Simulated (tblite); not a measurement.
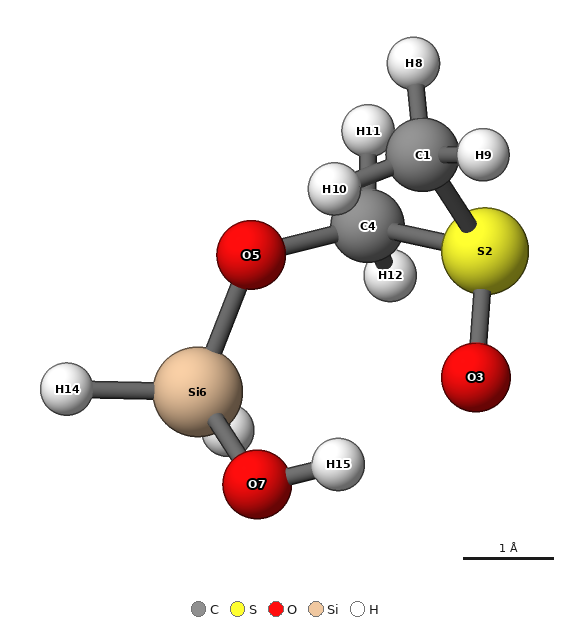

Fig. 1: The structure as given in the input (ball-and-stick view, seen at a tilt; atoms are numbered from 1 in the order of the input).

## C$_{2}$H$_{8}$O$_{3}$SSi: geometry relaxation (part 1 of 2)

- system: C$_{2}$H$_{8}$O$_{3}$SSi
- method: GFN2-xTB geometry optimisation, gas phase (tblite 0.8.0)

### The input
```
{"job": {"kind": "relax", "xc": "GFN2-xTB", "basis": "xTB"}, "charge": 0, "multiplicity": 1}
C      2.188000    -0.448500     0.470200
S      1.186800    -0.270600    -1.044500
O      0.324300    -1.493600    -1.151000
C      0.162300     1.124800    -0.452800
O     -0.521600     0.805500     0.769700
Si    -2.065300     0.189000     0.682100
O     -1.988500    -1.419900     0.334800
H      2.707900     0.496600     0.679300
H      2.919200    -1.241900     0.313700
H      1.538500    -0.715700     1.321000
H      0.835200     1.955000    -0.249600
H     -0.513100     1.416600    -1.254700
H     -2.812000     0.896600    -0.369900
H     -2.730000     0.392800     1.982200
H     -1.236100    -1.678500    -0.222200
```

The first line tells a small driver script what to run in tblite; the rest is the geometry in Å.

Run on 1 CPU thread, shared host.

Run as:
```bash
OMP_NUM_THREADS=1 python <driver script> task.json out
```

### What the program printed
```
step      E/eV     max force
  0    -696.89354    2.030
  1    -697.02497    0.779
  2    -697.05520    0.579
  3    -697.06969    0.360
  4    -697.08303    0.316
  5    -697.09196    0.285
  6    -697.10540    0.306
  7    -697.11378    0.254
  8    -697.12034    0.231
  9    -697.12555    0.201
 10    -697.13032    0.258
 11    -697.13447    0.234
 12    -697.13785    0.179
 13    -697.14037    0.149
 14    -697.14274    0.137
 15    -697.14544    0.151
 16    -697.14803    0.149
 17    -697.15014    0.127
 18    -697.15180    0.098
 19    -697.15322    0.109
 20    -697.15468    0.107
 21    -697.15628    0.132
 22    -697.15799    0.107
 23    -697.15975    0.091
 24    -697.16148    0.133
 25    -697.16321    0.168
 26    -697.16497    0.140
 27    -697.16653    0.103
 28    -697.16771    0.087
 29    -697.16864    0.094
 30    -697.16952    0.104
 31    -697.17048    0.079
 32    -697.17150    0.090
 33    -697.17259    0.097
 34    -697.17385    0.116
 35    -697.17546    0.114
 36    -697.17733    0.114
 37    -697.17917    0.123
 38    -697.18095    0.136
 39    -697.18309    0.181
 40    -697.18594    0.177
 41    -697.18923    0.191
 42    -697.19224    0.169
 43    -697.19458    0.120
 44    -697.19643    0.138
 45    -697.19772    0.113
 46    -697.19814    0.128
 47    -697.19930    0.075
 48    -697.19980    0.072
 49    -697.20075    0.078
 50    -697.20159    0.100
 51    -697.20251    0.077
 52    -697.20292    0.037
 53    -697.20311    0.034
 54    -697.20324    0.034
 55    -697.20348    0.053
 56    -697.20382    0.056
 57    -697.20420    0.043
 58    -697.20448    0.039
 59    -697.20468    0.042
 60    -697.20488    0.037
 61    -697.20509    0.036
 62    -697.20525    0.028
 63    -697.20532    0.016
 64    -697.20537    0.018
 65    -697.20542    0.021
 66    -697.20549    0.020
 67    -697.20555    0.020
 68    -697.20559    0.012
 69    -697.20561    0.011
 70    -697.20562    0.013
 71    -697.20565    0.014
 72    -697.20568    0.015
 73    -697.20570    0.014
 74    -697.20573    0.014
 75    -697.20576    0.017
 76    -697.20580    0.020
 77    -697.20584    0.019
 78    -697.20589    0.025
 79    -697.20594    0.029
 80    -697.20601    0.025
 81    -697.20607    0.025
 82    -697.20612    0.016
 83    -697.20616    0.016
 84    -697.20620    0.019
 85    -697.20625    0.027
 86    -697.20631    0.032
 87    -697.20638    0.023
 88    -697.20643    0.018
 89    -697.20646    0.016
 90    -697.20650    0.018
 91    -697.20654    0.019
 92    -697.20658    0.012
 93    -697.20660    0.013
 94    -697.20662    0.015
 95    -697.20665    0.015
 96    -697.20668    0.013
 97    -697.20669    0.006
```

### Trajectory as extended XYZ (Å, eV, eV/Å), 32 of the 98 frames kept, from step=0 to step=97
```
15
Properties=species:S:1:pos:R:3:forces:R:3 step=0 energy=-696.89354
C     2.1880   -0.4485    0.4702   -0.0130  -0.0080   0.8150
S     1.1868   -0.2706   -1.0445   -0.0890  -1.1920  -0.7560
O     0.3243   -1.4936   -1.1510    0.5030   1.0870   0.3830
C     0.1623    1.1248   -0.4528   -0.8680   0.0440   1.8350
O    -0.5216    0.8055    0.7697    0.2200   0.4240  -1.6580
Si   -2.0653    0.1890    0.6821   -0.3890  -1.0920   0.0820
O    -1.9885   -1.4199    0.3348   -0.1100   1.1900   0.3210
H     2.7079    0.4966    0.6793   -0.2560  -0.3690  -0.1850
H     2.9192   -1.2419    0.3137   -0.1490   0.1060  -0.0410
H     1.5385   -0.7157    1.3210    0.2440   0.1640  -0.4300
H     0.8352    1.9550   -0.2496    0.1780   0.0230   0.0320
H    -0.5131    1.4166   -1.2547   -0.1700  -0.1320   0.0060
H    -2.8120    0.8966   -0.3699    0.1920  -0.0080   0.0180
H    -2.7300    0.3928    1.9822    0.5690  -0.1060  -0.3290
H    -1.2361   -1.6785   -0.2222    0.1360  -0.1300  -0.0900
15
Properties=species:S:1:pos:R:3:forces:R:3 step=3 energy=-697.06969
C     2.1900   -0.4528    0.4857   -0.0620  -0.0360  -0.1230
S     1.2004   -0.2859   -1.0636   -0.0430   0.0490   0.1140
O     0.3248   -1.4743   -1.1339   -0.0140   0.1360   0.1610
C     0.1388    1.1353   -0.4121    0.1280   0.0640  -0.2140
O    -0.5377    0.8139    0.7236   -0.3340   0.0300   0.0410
Si   -2.0777    0.1692    0.6820   -0.0800   0.0800  -0.1830
O    -1.9832   -1.3948    0.3387   -0.0090  -0.1360   0.0260
H     2.6985    0.4854    0.6720   -0.0190   0.0190  -0.0440
H     2.9140   -1.2389    0.3141    0.0530  -0.0990   0.0330
H     1.5405   -0.7111    1.3122   -0.1030   0.0080   0.0150
H     0.8426    1.9534   -0.2457    0.0570   0.0160   0.1370
H    -0.5160    1.4077   -1.2476   -0.0340  -0.0580   0.0150
H    -2.8018    0.8950   -0.3679    0.0520   0.0150  -0.0420
H    -2.7004    0.3874    1.9713    0.3470  -0.0460   0.0820
H    -1.2372   -1.6817   -0.2205    0.0600  -0.0430  -0.0210
15
Properties=species:S:1:pos:R:3:forces:R:3 step=6 energy=-697.10540
C     2.1861   -0.4611    0.4796    0.0370   0.0310   0.1310
S     1.2026   -0.2764   -1.0548   -0.1400   0.0240   0.0390
O     0.3152   -1.4534   -1.1012   -0.0860  -0.0650  -0.0090
C     0.1411    1.1465   -0.4153   -0.0700  -0.0400   0.0910
O    -0.5812    0.8299    0.7012    0.2810   0.1190   0.0280
Si   -2.0965    0.1634    0.6563    0.0600  -0.1530   0.0160
O    -1.9800   -1.4067    0.3409   -0.0690  -0.0890  -0.0350
H     2.6906    0.4810    0.6612    0.0410  -0.0070   0.0120
H     2.9155   -1.2502    0.3206   -0.0720  -0.0020   0.0310
H     1.5262   -0.7073    1.3074    0.0000   0.0030  -0.0780
H     0.8520    1.9551   -0.2214   -0.1100   0.0160   0.0450
H    -0.5205    1.3977   -1.2468    0.1060   0.1270  -0.1700
H    -2.7955    0.9004   -0.3815   -0.1890   0.0700  -0.2150
H    -2.6283    0.3776    1.9816    0.1780  -0.0140   0.1010
H    -1.2317   -1.6886   -0.2195    0.0340  -0.0190   0.0130
15
Properties=species:S:1:pos:R:3:forces:R:3 step=9 energy=-697.12555
C     2.1860   -0.4622    0.4846   -0.0350   0.0380  -0.0170
S     1.1889   -0.2704   -1.0440    0.0190  -0.0960  -0.0480
O     0.2987   -1.4472   -1.0815   -0.0730  -0.0490  -0.0160
C     0.1373    1.1531   -0.4144   -0.0430   0.0810   0.0000
O    -0.5873    0.8475    0.6960   -0.0850  -0.1070   0.0220
Si   -2.1002    0.1510    0.6396    0.0570   0.0830   0.0100
O    -1.9851   -1.4244    0.3365    0.0010   0.0970  -0.0800
H     2.6922    0.4791    0.6575    0.0620   0.0040   0.0600
H     2.9083   -1.2583    0.3284   -0.0770   0.0180   0.0090
H     1.5149   -0.7052    1.2997   -0.0120   0.0050   0.0610
H     0.8453    1.9586   -0.2022   -0.0510   0.0450  -0.0560
H    -0.5088    1.4068   -1.2639    0.1380   0.1110  -0.0150
H    -2.8098    0.9062   -0.4087    0.0020  -0.1720   0.1040
H    -2.5604    0.3692    1.9977    0.1120  -0.0250  -0.0640
H    -1.2245   -1.6959   -0.2171   -0.0150  -0.0330   0.0310
15
Properties=species:S:1:pos:R:3:forces:R:3 step=13 energy=-697.14037
C     2.1766   -0.4567    0.4883   -0.0330  -0.0230   0.0260
S     1.1771   -0.2792   -1.0424    0.0000   0.0540   0.0070
O     0.2765   -1.4500   -1.0696    0.0520   0.0290   0.0080
C     0.1340    1.1651   -0.4149    0.1060  -0.0230  -0.0750
O    -0.5955    0.8480    0.6871    0.0750   0.0520  -0.1180
Si   -2.0965    0.1502    0.6293    0.0070  -0.0570   0.0450
O    -1.9922   -1.4214    0.3179   -0.0430  -0.0440  -0.0270
H     2.7026    0.4756    0.6657   -0.0460  -0.0440   0.0000
H     2.8878   -1.2622    0.3358   -0.0300  -0.0170  -0.0040
H     1.5055   -0.6994    1.3052    0.0000   0.0590   0.0380
H     0.8345    1.9725   -0.1957    0.0810   0.0140   0.0110
H    -0.4793    1.4371   -1.2803   -0.0600   0.0370   0.0210
H    -2.8247    0.8776   -0.4106   -0.0810  -0.0400   0.0170
H    -2.4900    0.3588    2.0031   -0.0210   0.0090   0.0650
H    -1.2210   -1.7080   -0.2108   -0.0050  -0.0070  -0.0140
15
Properties=species:S:1:pos:R:3:forces:R:3 step=16 energy=-697.14803
C     2.1641   -0.4572    0.4926    0.0360  -0.0050   0.0600
S     1.1750   -0.2775   -1.0424    0.1060  -0.0060  -0.0380
O     0.2726   -1.4460   -1.0616    0.0160   0.0320  -0.0230
C     0.1494    1.1722   -0.4303   -0.1010   0.1070   0.0240
O    -0.5940    0.8524    0.6626    0.0270  -0.0030   0.0400
Si   -2.0920    0.1442    0.6306    0.0770  -0.0430   0.0230
O    -2.0024   -1.4247    0.3013   -0.0040  -0.0680   0.0210
H     2.7013    0.4667    0.6714   -0.0120   0.0220  -0.0200
H     2.8696   -1.2678    0.3394   -0.0440  -0.0360   0.0160
H     1.4987   -0.6855    1.3182   -0.0390   0.0180  -0.0030
H     0.8445    1.9829   -0.1927    0.0690  -0.0800  -0.0390
H    -0.4711    1.4619   -1.2846    0.0120   0.0140  -0.0630
H    -2.8457    0.8487   -0.4020   -0.1090   0.0330  -0.0040
H    -2.4531    0.3542    2.0151   -0.0120   0.0070   0.0280
H    -1.2214   -1.7167   -0.2094   -0.0230   0.0060  -0.0210
15
Properties=species:S:1:pos:R:3:forces:R:3 step=19 energy=-697.15322
C     2.1585   -0.4574    0.5011   -0.0050   0.0230  -0.0170
S     1.1839   -0.2758   -1.0451   -0.0180   0.0350   0.0310
O     0.2747   -1.4390   -1.0619    0.0240   0.0270  -0.0550
C     0.1519    1.1850   -0.4399    0.0080  -0.0460   0.0010
O    -0.5881    0.8546    0.6513   -0.0500  -0.0070   0.0230
Si   -2.0828    0.1362    0.6340   -0.0630   0.0250  -0.0330
O    -2.0093   -1.4333    0.2938    0.0500   0.0230   0.0560
H     2.7000    0.4640    0.6736    0.0380   0.0280  -0.0010
H     2.8525   -1.2764    0.3444   -0.0160  -0.0320   0.0590
H     1.4895   -0.6735    1.3271   -0.0430   0.0040  -0.0270
H     0.8607    1.9812   -0.1968    0.0220  -0.0280  -0.0300
H    -0.4653    1.4809   -1.2948    0.0330  -0.0010  -0.0270
H    -2.8715    0.8310   -0.3914    0.0100  -0.0160   0.1070
H    -2.4343    0.3524    2.0250    0.0300  -0.0170  -0.0560
H    -1.2248   -1.7220   -0.2121   -0.0190  -0.0170  -0.0310
15
Properties=species:S:1:pos:R:3:forces:R:3 step=22 energy=-697.15799
C     2.1533   -0.4543    0.5087   -0.0240   0.0080  -0.0080
S     1.1911   -0.2676   -1.0443   -0.0540   0.0240  -0.0150
O     0.2792   -1.4274   -1.0710    0.0020  -0.0310  -0.0640
C     0.1527    1.1919   -0.4466    0.0730  -0.0770  -0.0170
O    -0.5923    0.8579    0.6415    0.0000   0.0610  -0.0850
Si   -2.0820    0.1304    0.6325    0.0290  -0.0100   0.0360
O    -2.0063   -1.4396    0.2970    0.0450  -0.0020   0.0320
H     2.7047    0.4647    0.6747    0.0210  -0.0590   0.0200
H     2.8320   -1.2896    0.3609   -0.0170   0.0400   0.0600
H     1.4722   -0.6603    1.3289   -0.0070   0.0440  -0.0370
H     0.8792    1.9729   -0.2045   -0.0630   0.0180   0.0270
H    -0.4524    1.4975   -1.3091    0.0360  -0.0370   0.0580
H    -2.8977    0.8148   -0.3666   -0.0400   0.0490  -0.0070
H    -2.4067    0.3470    2.0266   -0.0040  -0.0160   0.0270
H    -1.2315   -1.7302   -0.2203    0.0020  -0.0110  -0.0260
15
Properties=species:S:1:pos:R:3:forces:R:3 step=25 energy=-697.16321
C     2.1409   -0.4492    0.5155   -0.0210  -0.0200  -0.0100
S     1.1938   -0.2580   -1.0472    0.0930  -0.1080  -0.0890
O     0.2830   -1.4176   -1.0910   -0.0190  -0.0310  -0.0430
C     0.1646    1.1924   -0.4592   -0.0340   0.0760   0.0070
O    -0.5999    0.8706    0.6172    0.0050   0.0150   0.0340
Si   -2.0769    0.1230    0.6336    0.0250   0.0110   0.0050
O    -1.9960   -1.4478    0.3036    0.0350  -0.0130   0.0060
H     2.7146    0.4560    0.6803   -0.0060  -0.0360   0.0120
H     2.8021   -1.3009    0.3910    0.0010   0.0110   0.0100
H     1.4472   -0.6353    1.3279   -0.0420   0.0620   0.0160
H     0.8926    1.9683   -0.2082   -0.0280   0.0460   0.0560
H    -0.4290    1.5150   -1.3206   -0.0070  -0.0400  -0.0420
H    -2.9370    0.7980   -0.3353   -0.0080   0.0310  -0.0160
H    -2.3659    0.3366    2.0346   -0.0170  -0.0130   0.0670
H    -1.2385   -1.7433   -0.2340    0.0220   0.0100  -0.0130
15
Properties=species:S:1:pos:R:3:forces:R:3 step=28 energy=-697.16771
C     2.1294   -0.4478    0.5186   -0.0040  -0.0340   0.0110
S     1.2057   -0.2625   -1.0603   -0.0130   0.0130   0.0430
O     0.2876   -1.4161   -1.1196    0.0220   0.0020  -0.0180
C     0.1715    1.1961   -0.4672   -0.0110   0.0160  -0.0150
O    -0.6029    0.8821    0.6045    0.0200  -0.0420   0.0270
Si   -2.0713    0.1203    0.6385   -0.0370   0.0160   0.0130
O    -1.9788   -1.4529    0.3145    0.0180   0.0410  -0.0120
H     2.7218    0.4445    0.6858   -0.0380   0.0140  -0.0300
H     2.7820   -1.3073    0.4176   -0.0010  -0.0660   0.0040
H     1.4228   -0.6073    1.3258   -0.0430   0.0370   0.0000
H     0.8969    1.9700   -0.2050    0.0000   0.0380   0.0160
H    -0.4139    1.5173   -1.3329   -0.0290  -0.0100  -0.0680
H    -2.9643    0.7941   -0.3100    0.0740  -0.0350   0.0300
H    -2.3496    0.3273    2.0466    0.0110  -0.0220  -0.0060
H    -1.2413   -1.7500   -0.2484    0.0320   0.0320   0.0070
15
Properties=species:S:1:pos:R:3:forces:R:3 step=31 energy=-697.17048
C     2.1218   -0.4522    0.5230   -0.0110  -0.0010   0.0190
S     1.2118   -0.2632   -1.0629   -0.0280   0.0640   0.0220
O     0.2922   -1.4148   -1.1370    0.0120   0.0200   0.0060
C     0.1728    1.2025   -0.4738    0.0040  -0.0400   0.0000
O    -0.6016    0.8835    0.5986    0.0170   0.0020  -0.0440
Si   -2.0699    0.1200    0.6439    0.0690  -0.0130   0.0330
O    -1.9671   -1.4512    0.3173   -0.0010  -0.0070  -0.0190
H     2.7196    0.4386    0.6840   -0.0220  -0.0160  -0.0330
H     2.7678   -1.3203    0.4339   -0.0650  -0.0100   0.0330
H     1.4023   -0.5853    1.3250    0.0040  -0.0130  -0.0160
H     0.8980    1.9765   -0.2012   -0.0570  -0.0150  -0.0530
H    -0.4081    1.5176   -1.3488    0.0160  -0.0160   0.0560
H    -2.9711    0.7866   -0.2936    0.0170   0.0120  -0.0260
H    -2.3355    0.3182    2.0548    0.0050  -0.0130   0.0120
H    -1.2374   -1.7486   -0.2551    0.0400   0.0460   0.0100
15
Properties=species:S:1:pos:R:3:forces:R:3 step=34 energy=-697.17385
C     2.1062   -0.4570    0.5315   -0.0470   0.0390  -0.0260
S     1.2162   -0.2548   -1.0632    0.0760  -0.0550  -0.0690
O     0.2990   -1.4069   -1.1587   -0.0280   0.0360   0.0160
C     0.1768    1.2055   -0.4848   -0.0070  -0.0020   0.0110
O    -0.5997    0.8871    0.5831   -0.0030   0.0250   0.0750
Si   -2.0588    0.1166    0.6535   -0.0060  -0.0270  -0.0270
O    -1.9515   -1.4513    0.3165    0.0050  -0.0440  -0.0170
H     2.7152    0.4274    0.6773    0.0410  -0.0120   0.0160
H     2.7328   -1.3416    0.4645   -0.0820   0.0270   0.0200
H     1.3717   -0.5557    1.3233    0.0000  -0.0380   0.0330
H     0.8922    1.9843   -0.2049    0.0110   0.0060  -0.0670
H    -0.3956    1.5197   -1.3641   -0.0360  -0.0110   0.0270
H    -2.9800    0.7739   -0.2721    0.0180   0.0200  -0.0050
H    -2.3043    0.3019    2.0695    0.0100   0.0030   0.0160
H    -1.2245   -1.7409   -0.2631    0.0490   0.0320  -0.0020
15
Properties=species:S:1:pos:R:3:forces:R:3 step=38 energy=-697.18095
C     2.0695   -0.4581    0.5413    0.0140  -0.0020   0.0350
S     1.2358   -0.2492   -1.0763   -0.1170   0.0280   0.0630
O     0.3072   -1.3890   -1.1994   -0.0360  -0.0440  -0.0280
C     0.1795    1.2049   -0.4980   -0.0130   0.0410  -0.0030
O    -0.5871    0.8937    0.5821    0.0290  -0.0160  -0.0110
Si   -2.0390    0.1058    0.6712   -0.0050   0.0030  -0.0100
O    -1.9165   -1.4570    0.3111    0.0510   0.0260  -0.0170
H     2.7140    0.4040    0.6675    0.0380  -0.0320   0.0910
H     2.6523   -1.3724    0.5203    0.0100  -0.0040  -0.0420
H     1.3202   -0.5149    1.3245   -0.0200   0.0550  -0.0070
H     0.8789    2.0019   -0.2353    0.0820   0.0060  -0.0260
H    -0.3969    1.5050   -1.3783   -0.1060  -0.0380   0.0130
H    -2.9721    0.7670   -0.2401    0.0080   0.0100   0.0130
H    -2.2704    0.2747    2.0947    0.0310   0.0020  -0.0490
H    -1.1799   -1.7081   -0.2769    0.0330  -0.0360  -0.0210
15
Properties=species:S:1:pos:R:3:forces:R:3 step=41 energy=-697.18923
C     2.0341   -0.4567    0.5563    0.0280  -0.0570   0.0530
S     1.2346   -0.2430   -1.0798   -0.0560   0.0750   0.0530
O     0.3022   -1.3779   -1.2367    0.0190  -0.0060   0.0320
C     0.1772    1.2147   -0.5103   -0.0620  -0.0260  -0.0090
O    -0.5701    0.8989    0.5855    0.0110   0.0520  -0.0760
Si   -2.0211    0.0936    0.6812    0.1870   0.0400   0.0100
O    -1.8739   -1.4605    0.2971    0.0530   0.0400  -0.0130
H     2.7241    0.3732    0.6815   -0.0670  -0.0800   0.0580
H     2.5712   -1.3993    0.5618    0.0160   0.0000  -0.0530
H     1.2693   -0.4684    1.3286    0.0270   0.0860  -0.0400
H     0.8858    2.0200   -0.2760   -0.1110  -0.1090  -0.0290
H    -0.4258    1.4848   -1.3859    0.0020   0.0060   0.0870
H    -2.9609    0.7622   -0.2102   -0.0500   0.0330  -0.0320
H    -2.2252    0.2502    2.1084    0.0080  -0.0010  -0.0130
H    -1.1257   -1.6839   -0.2932   -0.0050  -0.0510  -0.0280
15
Properties=species:S:1:pos:R:3:forces:R:3 step=44 energy=-697.19643
C     2.0031   -0.4620    0.5728   -0.0290  -0.0190  -0.0330
S     1.2305   -0.2318   -1.0784    0.1000  -0.0510  -0.0230
O     0.3021   -1.3671   -1.2681    0.0600   0.0260   0.0570
C     0.1715    1.2185   -0.5245   -0.0170  -0.0390  -0.0140
O    -0.5580    0.9135    0.5801   -0.0110   0.0880   0.1060
Si   -1.9904    0.0884    0.6890   -0.0430   0.0160  -0.0240
O    -1.8278   -1.4581    0.2865    0.0290   0.0200   0.0000
H     2.7262    0.3367    0.7004   -0.0300  -0.0210   0.0230
H     2.5007   -1.4256    0.5967   -0.0390  -0.0020  -0.0330
H     1.2234   -0.4138    1.3274    0.0380  -0.0060   0.0100
H     0.8788    2.0258   -0.3104   -0.0500  -0.0040  -0.0130
H    -0.4469    1.4709   -1.3891   -0.0260   0.0480  -0.0530
H    -2.9592    0.7582   -0.1810    0.0340  -0.0260   0.0330
H    -2.1771    0.2264    2.1203    0.0100   0.0060  -0.0080
H    -1.0814   -1.6720   -0.3133   -0.0260  -0.0360  -0.0280
15
Properties=species:S:1:pos:R:3:forces:R:3 step=47 energy=-697.19930
C     1.9876   -0.4655    0.5776    0.0070   0.0060  -0.0060
S     1.2375   -0.2292   -1.0800   -0.0070   0.0050   0.0150
O     0.3085   -1.3616   -1.2785    0.0590  -0.0460   0.0030
C     0.1668    1.2166   -0.5315    0.0020   0.0270   0.0010
O    -0.5517    0.9266    0.5857   -0.0250   0.0330   0.0110
Si   -1.9774    0.0874    0.6929   -0.0420   0.0070   0.0190
O    -1.8052   -1.4550    0.2819    0.0070   0.0040   0.0070
H     2.7239    0.3190    0.7097    0.0150   0.0020   0.0100
H     2.4661   -1.4383    0.6093   -0.0440  -0.0070  -0.0180
H     1.2064   -0.3910    1.3281    0.0140  -0.0470   0.0030
H     0.8698    2.0275   -0.3285    0.0170   0.0570  -0.0080
H    -0.4583    1.4673   -1.3929   -0.0140  -0.0110  -0.0290
H    -2.9551    0.7554   -0.1663    0.0250  -0.0180   0.0140
H    -2.1599    0.2168    2.1255    0.0090   0.0040  -0.0010
H    -1.0635   -1.6681   -0.3246   -0.0220  -0.0170  -0.0230
```

Timing: the GFN2-xTB geometry optimisation behind this (15 atoms in its input) took 2 s (wall time) on one thread of Intel Xeon at 2.5 GHz, with a peak memory of 0.18 GiB. The machine was shared with other jobs.
